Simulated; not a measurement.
# HfO₂: infrared lines

HfO₂ (space group P2₁/c, No. 14); a = 5.097 Å, b = 5.178 Å, c = 5.272 Å and β = 99.6°. The modes were computed with PBEsol by linear response (a plane-wave cutoff of 420 eV and 6 × 6 × 6 k-points), at the computed lattice constants. Each line is drawn with a width of 12 cm⁻¹, chosen for the plot; the lines are those of transverse modes, and the longitudinal ones of polar modes lie higher.

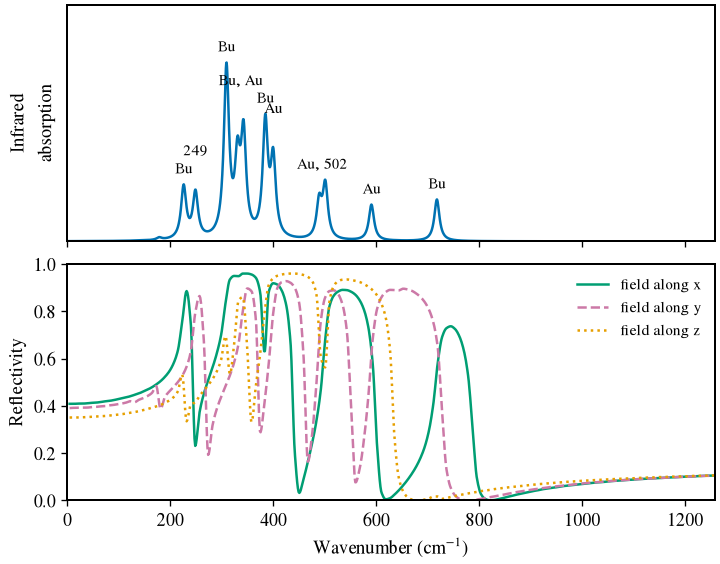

Of the 36 modes at the zone centre three are acoustic. The other 33 lie at 33 frequencies. The strongest infrared line is the Bu one at 309.6 cm⁻¹. With the field along x more than 80 % of the light is reflected from about 225 to 235 cm⁻¹, from about 305 to 380 cm⁻¹, from about 390 to 425 cm⁻¹ and from about 510 to 580 cm⁻¹: reststrahlen bands. The reflectivity treats each mode as an oscillator whose damping is assumed to be 2 % of its frequency.

Cost of the run (DFPT phonons, PBEsol, HfO2, 12 atoms, k-mesh 6×6×6, cutoff 420 eV): 11 min of wall time on 8 threads of Arm Neoverse V1, shared host.
